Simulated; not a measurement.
# Band structure of 1T-GeF₂ monolayer

1T-GeF₂ monolayer, a = 3.602 Å in the plane. The bands below were computed with PBE (a plane-wave cutoff of 420 eV and 24 × 24 × 1 k-points). Zero is the top of the valence band.

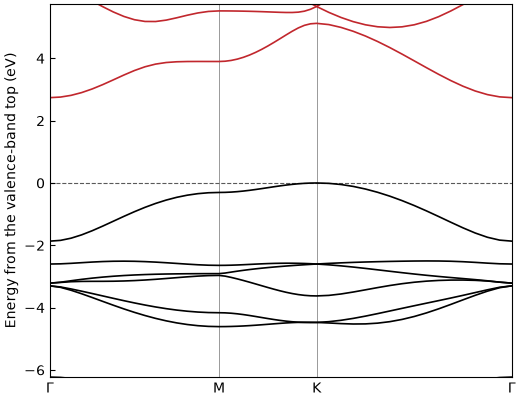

## Questions

1. Where on the path is the highest filled state?
2. Where is the bottom of the conduction band?
3. Is the gap on this path direct, and how large is it?

## Answers

1. At K.
2. At Γ.
3. Indirect, 2.74 eV; the smallest vertical gap is 4.20 eV.

Gaps from PBE tend to fall short of measured ones, often by a third or more. The run leaves out spin–orbit coupling, which splits some of these bands by up to a few tenths of an eV.

The run (SCF, bands and DOS, PBE-D3(BJ), GeF2, 3 atoms, k-mesh 24×24×1, cutoff 420 eV) took 21 s on 2 threads of Arm Neoverse V2, shared host.
